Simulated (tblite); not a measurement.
## Run report: C$_{5}$H$_{5}$F$_{2}$O, frequency calculation

C$_{5}$H$_{5}$F$_{2}$O, multiplicity 2, SMILES FC(F)C1=[C]CCO1, computed with GFN2-xTB harmonic vibrations, gas phase (tblite 0.8.0).

It belongs to a series of runs on one base structure; here: H removed from sp2 C.

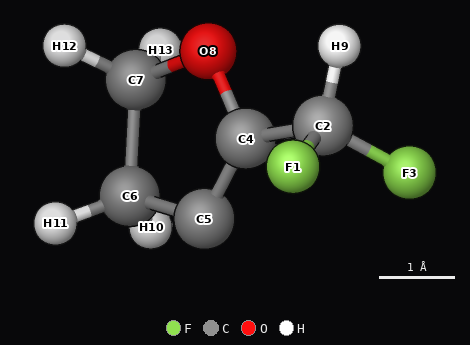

*The structure (ball-and-stick view, seen at a tilt; atoms are numbered from 1 in the order of the input).*

Bond lengths as drawn: C–C 1.32 to 1.56 Å, C–F 1.36 Å, C–H 1.09 to 1.10 Å and C–O 1.39 to 1.44 Å.

Key numbers:

```csv
quantity,value
outcome,converged
total energy,−725.4055 eV
zero-point energy,56.2590 kcal/mol
hardware,"1 CPU thread, shared host"
peak memory,0.18 GiB
```

Input file:
```
{"job": {"kind": "ir", "xc": "GFN2-xTB", "basis": "xTB"}, "charge": 0, "multiplicity": 2}
F      2.754714    -0.689969     0.948334
C      2.185040     0.105343     0.008917
F      2.745658    -0.257255    -1.171440
C      0.701298    -0.060873    -0.018469
C     -0.063460    -1.109912    -0.236288
C     -1.508520    -0.808944    -0.164512
C     -1.432595     0.710884     0.156511
O     -0.044290     1.080830     0.227435
H      2.464697     1.147944     0.221047
H     -2.014749    -1.008701    -1.109183
H     -2.005280    -1.374607     0.623905
H     -1.888893     0.948680     1.120253
H     -1.898007     1.317066    -0.624237
```

The first line tells a small driver script what to run in tblite; the rest is the geometry in Å.

Run as:
```bash
OMP_NUM_THREADS=1 python <driver script> task.json out
```

The program's output:
```
mode    cm-1     km/mol
  1      24.5      2.04
  2     112.1      1.93
  3     129.1      0.60
  4     191.0      4.23
  5     256.7     20.46
  6     348.2      7.82
  7     530.7     10.83
  8     550.6      4.65
  9     665.6     30.53
 10     716.9     45.15
 11     810.9      0.33
 12     928.5      0.61
 13     949.6     15.81
 14    1007.8    162.33
 15    1015.2     16.88
 16    1026.4     37.40
 17    1051.7    177.39
 18    1069.7     61.68
 19    1123.6      4.32
 20    1164.4      3.35
 21    1168.1      1.43
 22    1239.2     15.11
 23    1248.5      9.64
 24    1287.7     27.12
 25    1304.3     43.35
 26    1448.9      4.03
 27    1469.2      2.06
 28    1718.6     32.50
 29    2913.5     16.74
 30    2946.4     12.68
 31    2965.0     17.99
 32    2975.9     21.22
 33    2994.8     19.44
```

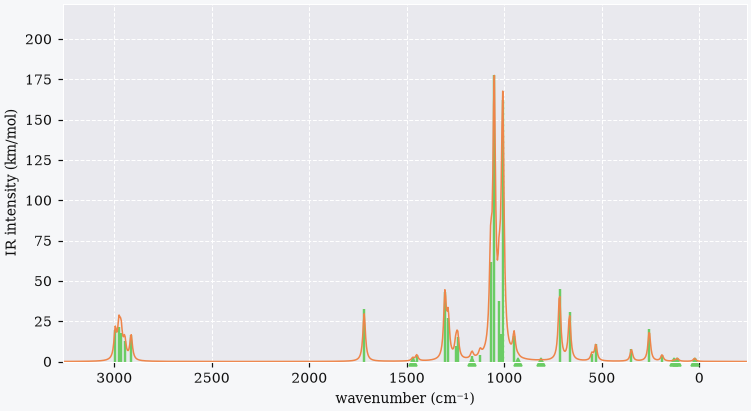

*Harmonic infrared spectrum, unscaled: sticks (degenerate modes added up, dark ones marked on the axis) with a Lorentzian envelope of 16 cm⁻¹ full width, scaled to the tallest stick.*

33 modes from 24 to 2995 cm⁻¹, none imaginary. The strongest line is at 1052 cm⁻¹ (177 km/mol).

Cost: the GFN2-xTB harmonic vibrations run behind this (13 atoms in its input) took 0.25 s of wall time on one thread of Arm Neoverse V2. The machine was shared with other jobs.
